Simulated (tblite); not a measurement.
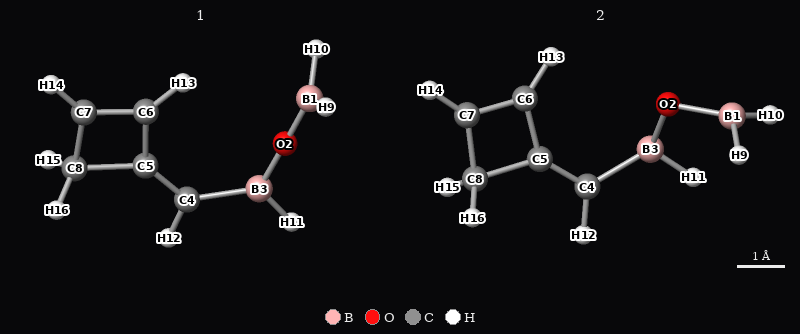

Two geometries of C5H8B2O, drawn at one scale. One is the start of a relaxation, the other its converged end. The picture is a ball-and-stick view, seen at a tilt.

Level of theory: tblite, GFN2-xTB geometry optimisation, gas phase. 

### Which geometry has the lower energy?

Structure 1 is the relaxed one. The largest move after the best rigid fit is that of H10, 1.85 Å. By element the largest moves are H 1.85 Å, O 0.97 Å, B 0.87 Å, C 0.61 Å. Some distances before and after: O2–B3 1.491 → 1.305 Å, B1–O2 1.463 → 1.293 Å, C5–C8 1.493 → 1.530 Å, C4–H12 1.107 → 1.085 Å. Among the angles between lasting bonds that change: B1–O2–B3 110.2° → 178.9°, B3–C4–C5 119.1° → 125.8°, H9–B1–H10 115.4° → 120.6°. The energy falls by 203.3 kJ/mol in 144 geometry steps.

Cost: the GFN2-xTB geometry optimisation behind this (16 atoms in its input) needed 1.4 s (wall time) on one thread of Arm Neoverse N1, with a peak memory of 0.18 GiB. The host was shared, so the time is rough.
